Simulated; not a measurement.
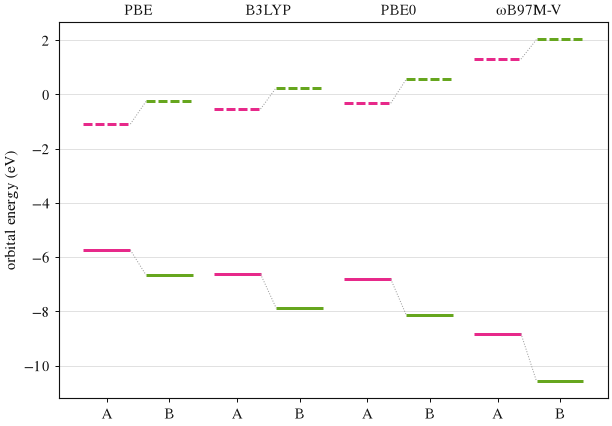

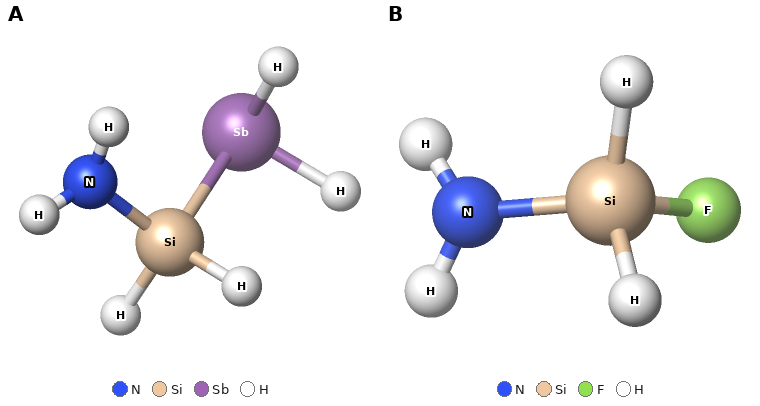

One change: A, SiSbNH₆ (SMILES N[SiH2][SbH2]), becomes B, SiNH₄F (SMILES N[SiH2]F). SbH₂ on Si is replaced by F. HOMO (solid) and LUMO (dashed) computed in def2-TZVPP at PBE0-D4/def2-TZVP geometries, both minima by their frequencies, gas phase. Empty levels above zero depend strongly on the basis.

Question: What does the change do to HOMO and LUMO?

Answer: PBE: the HOMO falls by 0.92 eV, the LUMO rises by 0.84 eV, and the separation goes from 4.65 to 6.40 eV. B3LYP: the HOMO falls by 1.26 eV, the LUMO rises by 0.79 eV, and the separation goes from 6.09 to 8.13 eV. PBE0: the HOMO falls by 1.34 eV, the LUMO rises by 0.89 eV, and the separation goes from 6.49 to 8.72 eV. ωB97M-V: the HOMO falls by 1.76 eV, the LUMO rises by 0.73 eV, and the separation goes from 10.12 to 12.61 eV.

Question: Do the functionals agree on the effect?

Answer: They agree on the direction for both levels; the HOMO shift lies between −1.76 and −0.92 eV and the LUMO shift between 0.73 and 0.89 eV, while the separations themselves differ by up to 6.2 eV between functionals.

Known limits of this run: core potentials past krypton; spin-orbit coupling is left out, and with Sb it can shift these values.
